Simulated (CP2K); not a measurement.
# C3H2F3N (SMILES N#CCC(F)(F)F): AM1

What is the vertical electron affinity of C3H2F3N at AM1? 

The calculation is run with CP2K 2026.2.

4 further runs of the same task are left out: 4 set aside as unsound or not needed.

## (1) The molecule

C3H2F3N has 9 atoms, charge 0, and is taken as a singlet. As SMILES, `N#CCC(F)(F)F`. The shape is that of a GFN2-xTB optimisation.

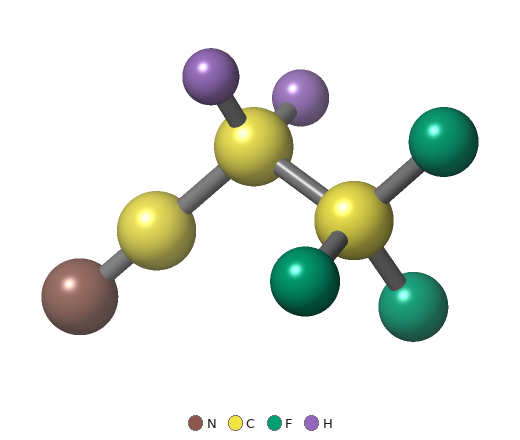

The structure, seen from a chosen angle (nitrogen brown, carbon yellow, fluorine teal, hydrogen purple).

## (2) Energy and forces at AM1

Contents of mol.inp:

```
&GLOBAL
   PROJECT_NAME mol
   RUN_TYPE ENERGY_FORCE
   PRINT_LEVEL MEDIUM
&END GLOBAL

&FORCE_EVAL
   METHOD Quickstep
   &DFT
      CHARGE 0
      MULTIPLICITY 1
      &QS
         METHOD AM1
         EPS_DEFAULT 1.0E-10
         &SE
            &COULOMB
               CUTOFF [angstrom] 50
               RC_RANGE [angstrom] 0
            &END COULOMB
            &EXCHANGE
               CUTOFF [angstrom] 50
               RC_RANGE [angstrom] 0
            &END EXCHANGE
         &END SE
      &END QS
      &POISSON
         PERIODIC NONE
         POISSON_SOLVER ANALYTIC
      &END POISSON
      ! SCF settings
      &SCF
         SCF_GUESS ATOMIC
         EPS_SCF 1.0E-07
         MAX_SCF 80
         ADDED_MOS 4
         &DIAGONALIZATION
            ALGORITHM STANDARD
         &END DIAGONALIZATION
         &MIXING
            METHOD DIRECT_P_MIXING
            ALPHA 0.4
         &END MIXING
      &END SCF
      &PRINT
         &MOMENTS
            PERIODIC F
            REFERENCE COM
            MAX_MOMENT 1
         &END MOMENTS
         &MO ON
            ENERGIES T
            OCCUPATION_NUMBERS T
            NDIGITS 6
            &EACH
               QS_SCF 0
            &END EACH
            ADD_LAST NUMERIC
         &END MO
         &HIRSHFELD OFF
         &END HIRSHFELD
      &END PRINT
   &END DFT
   ! structure
   &SUBSYS
      ! vacuum box
      &CELL
         ABC [angstrom] 10.2 12.4 11
         PERIODIC NONE
      &END CELL
      &COORD
         UNIT bohr
         N      1.8417271    -4.5800347    -0.2653931
         C      0.9375120    -2.7324117     0.3757342
         C     -0.2100242    -0.3913623     1.1951195
         C     -0.2989169     1.5245177    -0.9565416
         F     -1.6557969     0.7068332    -2.9203639
         F     -1.3623036     3.6907674    -0.1814704
         F      2.0004830     2.1098981    -1.8213180
         H     -2.1440833    -0.7480103     1.8294628
         H      0.8913838     0.4198027     2.7447705
      &END COORD
      &TOPOLOGY
         &CENTER_COORDINATES
         &END CENTER_COORDINATES
      &END TOPOLOGY
   &END SUBSYS
   &PRINT
      &FORCES ON
      &END FORCES
   &END PRINT
&END FORCE_EVAL
```

Launch:

```console
$ OMP_NUM_THREADS=1 cp2k.psmp mol.inp > mol.out
```

The program printed:

```text
CP2K| version string:                                       CP2K version 2026.2
[...]
 GLOBAL| Method name                                                        CP2K
[...]
 GLOBAL| Run type                                                   ENERGY_FORCE
[...]
                             - Atoms:                                          9
[...]
                             - Spherical basis functions:                     30
[...]
 Number of electrons:                                                         40
[...]
     1 P_Mix/Diag. 0.40E+00    0.0     0.78012621       -67.6068852039 -6.76E+01
[...]
    18 DIIS/Diag.  0.34E-07    0.0     0.00000004       -76.2274857749 -1.14E-13
  *** SCF run converged in    18 steps ***
  Core-core repulsion energy [eV]:                           4027.01128956259481
  Core Hamiltonian energy [eV]:                             -3421.05142216102649
  Two-electron integral energy [eV]:                        -5360.43048648629065
  Electronic energy [eV]:                                   -6101.26666540417227
  Total energy [eV]:                                        -2074.25537584157701
  Atomic reference energy [eV]:                              2068.62750130251789
  Heat of formation [kcal/mol]:                              -129.78188028250111
[...]
 SE_DIPOLE| Moment [Debye]          0.95428192      -0.73811820      -2.20942933
 SE_DIPOLE| Derivative [a.u.]       0.00000000       0.00000000       0.00000000
 ENERGY| Total FORCE_EVAL ( QS ) energy [hartree]            -76.227485774921618
 FORCES| Atomic forces [hartree/bohr]
 FORCES|   Atom     x               y               z               |f|
 FORCES|      1  2.69309681E-02 -5.54383152E-02 -1.85904740E-02   6.43761567E-02
 FORCES|      2 -2.56026907E-02  5.09046335E-02  2.00117949E-02   6.03924782E-02
 FORCES|      3  1.03999235E-02 -3.29107552E-02  8.00089815E-03   3.54300803E-02
 FORCES|      4  1.04707474E-03 -1.98486597E-02  2.58632449E-02   3.26186004E-02
 FORCES|      5 -2.65685608E-02 -8.58880894E-03 -4.47762996E-02   5.27690541E-02
 FORCES|      6 -1.89524956E-02  4.40396266E-02  6.79159323E-03   4.84232541E-02
 FORCES|      7  4.22412994E-02  1.79427494E-02 -2.32357449E-02   5.14409319E-02
 FORCES|      8 -2.04636881E-02 -4.07953297E-03  8.30598764E-03   2.24587300E-02
 FORCES|      9  1.09681696E-02  7.97906248E-03  1.76289996E-02   2.22429272E-02
 FORCES| Sum     8.32667268E-16  9.64506253E-16 -1.36002321E-15
 FORCES| Total atomic force                                       1.86367116E-15
[...]
```

It took 0.99 s on 1 thread of Intel Xeon 6975P-C (Granite Rapids), shared host; peak memory 0.18 GiB.

## (3) The doublet anion at the same level

Contents of calc.inp:

```
&GLOBAL
  PROJECT_NAME calc
  RUN_TYPE ENERGY_FORCE
  PRINT_LEVEL MEDIUM
&END GLOBAL

&FORCE_EVAL
  METHOD QS
  &DFT
    CHARGE -1
    MULTIPLICITY 2
    UKS T
    ! Quickstep
    &QS
      METHOD AM1
      EPS_DEFAULT 1.0E-10
      &SE
        &COULOMB
          CUTOFF [angstrom] 50
          RC_RANGE [angstrom] 0
        &END COULOMB
        &EXCHANGE
          CUTOFF [angstrom] 50
          RC_RANGE [angstrom] 0
        &END EXCHANGE
      &END SE
    &END QS
    &POISSON
      PERIODIC NONE
      POISSON_SOLVER ANALYTIC
    &END POISSON
    &SCF
      SCF_GUESS ATOMIC
      EPS_SCF 1.0E-07
      MAX_SCF 80
      ADDED_MOS 8
      &DIAGONALIZATION
        ALGORITHM STANDARD
      &END DIAGONALIZATION
      &MIXING
        METHOD DIRECT_P_MIXING
        ALPHA 0.4
      &END MIXING
    &END SCF
    ! extra output
    &PRINT
      &MOMENTS
        PERIODIC F
        REFERENCE COM
        MAX_MOMENT 1
      &END MOMENTS
      &MO ON
        ENERGIES T
        OCCUPATION_NUMBERS T
        NDIGITS 6
        &EACH
          QS_SCF 0
        &END EACH
        ADD_LAST NUMERIC
      &END MO
      &HIRSHFELD OFF
      &END HIRSHFELD
    &END PRINT
  &END DFT
  &SUBSYS
    &CELL
      ABC [angstrom] 10.2 12.4 11
      PERIODIC NONE
    &END CELL
    &COORD
      UNIT bohr
      N      1.8417271    -4.5800347    -0.2653931
      C      0.9375120    -2.7324117     0.3757342
      C     -0.2100242    -0.3913623     1.1951195
      C     -0.2989169     1.5245177    -0.9565416
      F     -1.6557969     0.7068332    -2.9203639
      F     -1.3623036     3.6907674    -0.1814704
      F      2.0004830     2.1098981    -1.8213180
      H     -2.1440833    -0.7480103     1.8294628
      H      0.8913838     0.4198027     2.7447705
    &END COORD
    &TOPOLOGY
      &CENTER_COORDINATES
      &END CENTER_COORDINATES
    &END TOPOLOGY
  &END SUBSYS
  &PRINT
    &FORCES ON
    &END FORCES
  &END PRINT
&END FORCE_EVAL
```

Launch:

```console
$ OMP_NUM_THREADS=1 cp2k.psmp calc.inp > calc.out
```

The program printed:

```text
CP2K| version string:                                       CP2K version 2026.2
[...]
 GLOBAL| Method name                                                        CP2K
[...]
 GLOBAL| Run type                                                   ENERGY_FORCE
[...]
                             - Atoms:                                          9
[...]
                             - Spherical basis functions:                     30
[...]
 Number of electrons:                                                         21
[...]
     1 P_Mix/Diag. 0.40E+00    0.0     0.37539237       -68.0082955933 -6.80E+01
[...]
    45 DIIS/Diag.  0.70E-07    0.0     0.00000010       -76.2153567631 -5.68E-14
  *** SCF run converged in    45 steps ***
  Core-core repulsion energy [eV]:                           4027.01128956259481
  Core Hamiltonian energy [eV]:                             -3473.69184755564902
  Two-electron integral energy [eV]:                        -5254.48954130652874
  Electronic energy [eV]:                                   -6100.93661820891339
  Total energy [eV]:                                        -2073.92532864631858
  Atomic reference energy [eV]:                              2068.62750130251789
  Heat of formation [kcal/mol]:                              -122.17081054643214
[...]
 SE_DIPOLE| Moment [Debye]          1.22559680      -2.93684802      -0.30354598
 SE_DIPOLE| Derivative [a.u.]       0.00000000       0.00000000       0.00000000
 ENERGY| Total FORCE_EVAL ( QS ) energy [hartree]            -76.215356763145081
 FORCES| Atomic forces [hartree/bohr]
 FORCES|   Atom     x               y               z               |f|
 FORCES|      1  4.26485888E-02 -8.41981944E-02 -3.40222478E-02   1.00328218E-01
 FORCES|      2 -5.09523582E-02  9.30548622E-02  5.03076057E-02   1.17414673E-01
 FORCES|      3  2.45220031E-02 -9.69120054E-02  4.28878615E-02   1.08777912E-01
 FORCES|      4 -2.03100727E-03 -6.08297394E-03  1.84025194E-02   1.94879522E-02
 FORCES|      5 -2.99512376E-02 -3.15321976E-03 -5.75102302E-02   6.49187647E-02
 FORCES|      6 -2.39789992E-02  6.26260502E-02 -1.95901201E-04   6.70600696E-02
 FORCES|      7  4.71439062E-02  2.65476836E-02 -3.34590153E-02   6.36147240E-02
 FORCES|      8 -1.66670710E-02 -9.09346748E-04  2.95948262E-03   1.69521888E-02
 FORCES|      9  9.26617510E-03  9.02714428E-03  1.06299253E-02   1.67435554E-02
 FORCES| Sum    -7.21644966E-16  9.02056208E-16  2.16493490E-15
 FORCES| Total atomic force                                       2.45385818E-15
[...]
```

It took 1.1 s on 1 thread of Intel Xeon 6975P-C (Granite Rapids), shared host; peak memory 0.18 GiB.

## (4) Outcome

At AM1:

```
                                                  quantity            value
                             singlet C3H2F3N: total energy     -76.22749 Eh
                            singlet C3H2F3N: dipole moment           2.52 D
                              singlet C3H2F3N: HOMO energy        -13.03 eV
                              singlet C3H2F3N: LUMO energy          0.72 eV
                            singlet C3H2F3N: HOMO–LUMO gap         13.75 eV
singlet C3H2F3N: heat of formation at this unrelaxed shape  -129.8 kcal/mol
                 singlet C3H2F3N: largest force on an atom       3.310 eV/Å
                               doublet anion: total energy     -76.21536 Eh
         doublet anion: HOMO energy (highest over α and β)         -0.16 eV
          doublet anion: LUMO energy (lowest over α and β)          7.11 eV
  doublet anion: heat of formation at this unrelaxed shape  -122.2 kcal/mol
                   doublet anion: largest force on an atom       6.038 eV/Å
         vertical electron affinity (to the doublet anion)        -0.330 eV
```

The anion lies 0.33 eV (31.8 kJ/mol) above the neutral: the electron isn't bound at this level. The largest force (singlet C3H2F3N) is 3.31 eV/Å: the shape isn't a stationary point for this species at this level.
